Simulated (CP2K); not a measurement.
# Carbon tetrafluoride: C 1s absorption

Carbon tetrafluoride (CF₄) as a free molecule: its C 1s excitations, computed by linear-response time-dependent DFT in CP2K (PBE with 45 % exact exchange, aug-cc-pVTZ basis) at a relaxed geometry; the core level is corrected by the GW2X method. Each line is drawn as a Gaussian of 0.6 eV full width. The dashed line marks the ionisation threshold.

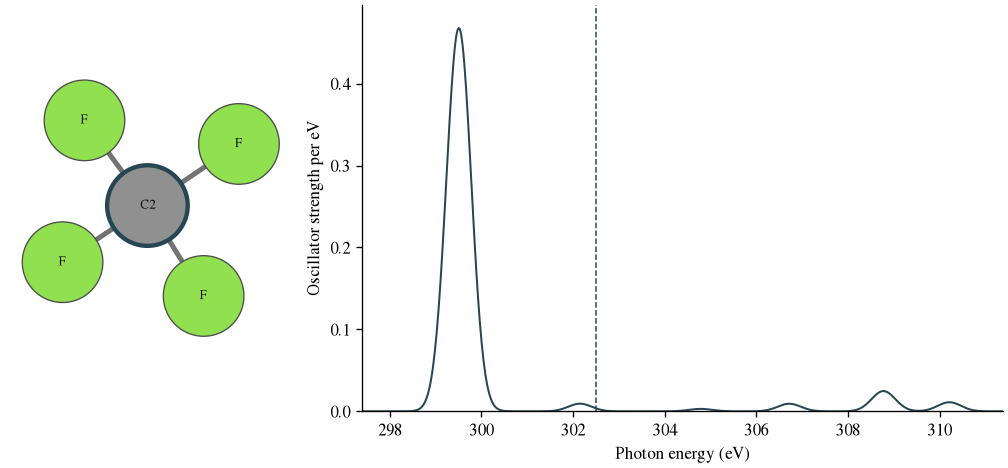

The first maximum lies at 299.5 eV, 3.0 eV below the threshold at 302.5 eV. Against measured spectra such C 1s lines come out up to 2.5 eV too high, by how much varies from molecule to molecule. Vibrations aren't included. Lines above the threshold stand for a continuum and depend on the basis set.

The run (CP2K, core-level spectrum, PBEh(45%), all-electron, CF4, 5 atoms, basis aug-cc-pVTZ) took 28 s on 2 threads of Arm Neoverse V2, shared host.
